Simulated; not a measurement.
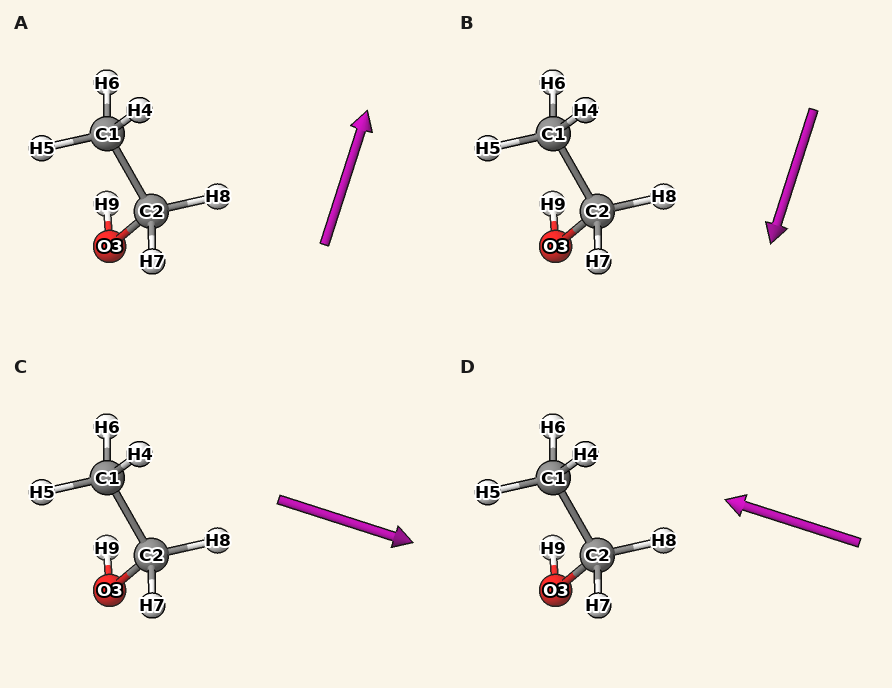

The same molecule four times, each with an arrow. The computed structure is the end point of a PBE0-D4/def2-TZVP optimisation. No frequency run is at hand to confirm it as a minimum. Properties computed with RKS PBE0-D4/def2-TZVP.

Which arrow points along the dipole moment, from the negative to the positive end?

Answer. A. The dipole moment is 1.68 D; it points from the side of O3, H7 to the side of H4, H6 (the outermost atoms at the two ends).

Time and hardware: the PBE0-D4/def2-TZVP relaxation behind this (9 atoms in its input) took 9 s of wall time on 5 threads of AMD EPYC 7R13. The host was shared with other jobs. The program was a development build.
